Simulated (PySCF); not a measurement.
# C5H9GaO (SMILES CC#[C][Ga]([CH3])[O]C): what the fields show

The calculation's input:

```
{"job": {"kind": "uv", "xc": "B3LYP", "basis": "def2-SVPD", "nstates": 8, "ntriplets": 3}, "charge": 0, "multiplicity": 1}
C      3.721233    -0.343076    -0.109634
C      2.315489     0.001577    -0.162459
C      1.149048     0.319876    -0.218230
Ga    -0.790621     0.662232    -0.192710
C     -1.867645     2.325309    -0.594418
O     -1.835831    -0.642495     0.270734
C     -2.113294    -1.957717     0.685459
H      4.097040    -0.206255     0.904234
H      4.289559     0.293082    -0.787916
H      3.858866    -1.384299    -0.399995
H     -2.476861     2.155673    -1.482916
H     -2.535624     2.516405     0.246234
H     -1.226565     3.190883    -0.757342
H     -1.197901    -2.537011     0.831236
H     -2.728166    -2.455070    -0.070293
H     -2.666324    -1.930170     1.629057
```

Launched as:

```sh
OMP_NUM_THREADS=1 python probes_run.py task.json out
```

Geometry: GFN2-xTB.

Theory: PySCF, B3LYP/def2-SVPD, SCF density, gas phase.

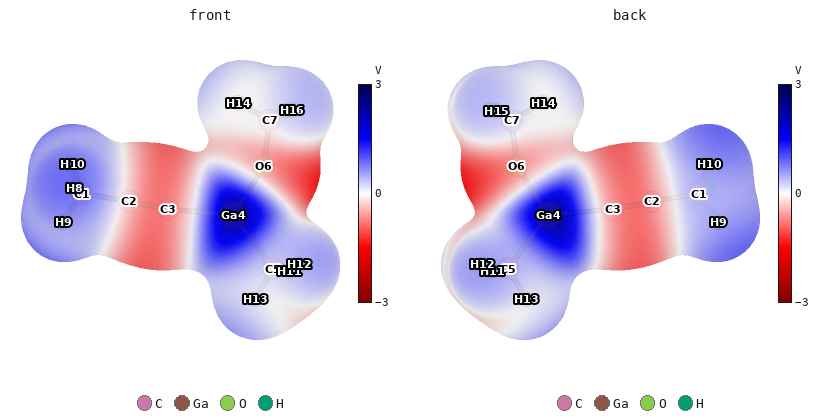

Figure 1. The electrostatic potential painted on the density surface at 0.002 e/bohr³, seen from the front and from behind; the colour scale runs from red (negative) to blue (positive).

**Which sites attract a positive test charge, and which a negative one?**

A positive charge is drawn to the negative regions and a negative charge to the positive ones. The most negative region (about −1.3 V) lies over O6, the most positive (about +2.1 V) over Ga4. O6 is a likely acceptor of a hydrogen bond.

**How polar is the molecule by this calculation?**

Its dipole moment is 1.31 D.

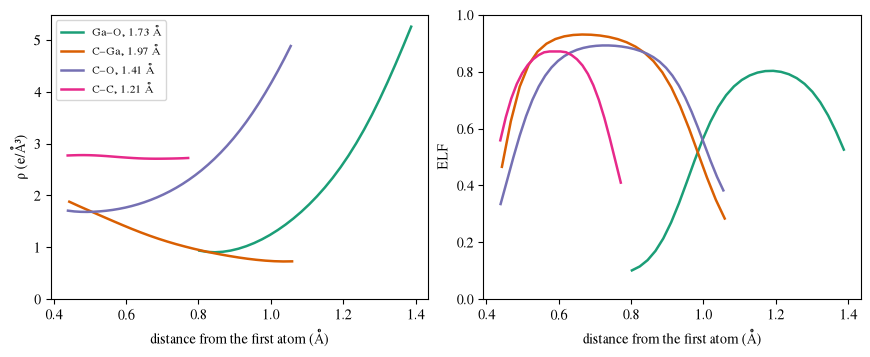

Figure 2. Total electron density and electron localisation function along straight lines between neighbouring atoms. The curves leave out the atomic cores.

**Compare the contacts.**

Ga–O (1.73 Å): the density is about 0.91 e/Å³ at the midpoint; the ELF peaks at about 0.80 in the valence shell of O, 0.5 Å from its nucleus, and is about 0.15 at the midpoint.
C–Ga (1.97 Å): ρ at the midpoint is about 0.74 e/Å³; the ELF peaks at about 0.95 in the valence shell of C, 0.7 Å from its nucleus, and is about 0.50 at the midpoint.
C–O (1.41 Å): ρ is about 2 e/Å³ halfway, with its minimum of 1.7 e/Å³ about 0.5 Å from C; the ELF peaks at about 0.90 between the atoms (a shared but strongly polarised pair).
C–C (1.21 Å): ρ is about 2.7 e/Å³ halfway; the ELF peaks at about 0.85 between the atoms; a multiple bond.

Cost: the TDDFT B3LYP/def2-SVPD run behind this (16 atoms in its input) took 80 s on one thread of Arm Neoverse V1, with a peak memory of 0.93 GiB. The host was shared with other jobs.
